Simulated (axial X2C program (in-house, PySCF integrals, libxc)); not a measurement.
## Relativistic diatomic calculation for TePd⁺

TePd⁺, single determinant with M_S = 3/2 and |Λ| = 0. Level asked for: TPSS, spin-free X2C-1e, Te dyall-cv3z, Pd dyall-cv3z (cores contracted) (axial X2C program (in-house, PySCF integrals, libxc)).

## The input
```
{"zs": [52, 46], "q": 1, "bas": ["dyall-cv3z", "dyall-cv3z"], "levels": ["PBE0", "HF", "TPSS"], "cc": true, "r0": 2.45, "thr": -1.0, "nmax": 90, "npts": 10, "nst": 2, "ntry": 6}
```

The line is the task of a batch: nuclear charges, charge, bases, the levels to run, a first guess of the distance and further settings. This report covers TPSS without spin-orbit coupling. The log is that of the reference distance 2.482 Å.

The run was one of a batch that the task file lists, launched with:
```bash
python <driver script> task.json out
```

## The program's output
```
spin-free X2C-1e  TPSS
basis functions 274  fitting functions 1302  grid points 5805
iter        total energy     max residual
   1     -11838.438815598     1.54e-01
   2     -11838.435922879     1.95e-02
   3     -11838.292305820     6.49e-02
   4     -11838.443692947     3.55e-03
   5     -11838.444029629     1.59e-03
   6     -11838.444041960     1.63e-03
   7     -11838.444101058     2.38e-04
   8     -11838.444102011     1.02e-04
   9     -11838.444102201     4.03e-05
  10     -11838.444102241     9.72e-06
  11     -11838.444102243     1.69e-06
converged
one-electron -17273.77665785  Coulomb 5247.61280462  exact exchange 0.00000000  xc functional -322.26892287  nuclear repulsion 509.98867386
```

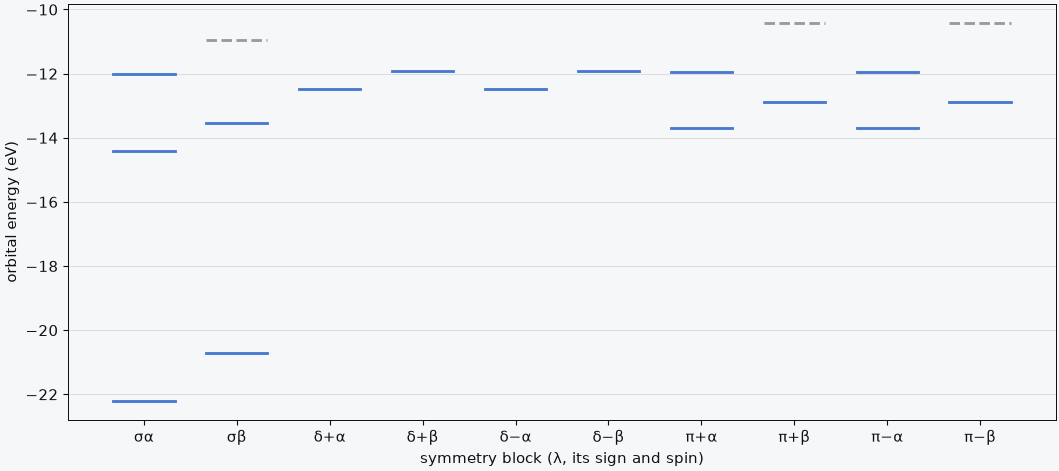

Fig. 1: Orbital energies near the frontier at 2.48 Å, filled (solid) and empty (dashed); a label such as π−α means λ = −1 and α spin. The highest filled orbital (δ−β; 100 % Pd d) lies at −11.93 eV, the lowest empty one (σβ; 42 % Pd d, 35 % Te p) at −10.96 eV.

## Outcome

- outcome: not converged in a step after the SCF shown
- largest ⟨S²⟩ along the curve: 3.75
- hardware: 1 thread of Intel Xeon @ 2.90GHz (Ice Lake), 64 GiB of memory available, shared host
- wall time: 5.8 s

## Diagnosis

The SCF whose log is shown converged, but a later step did not. The run therefore gave no full result.
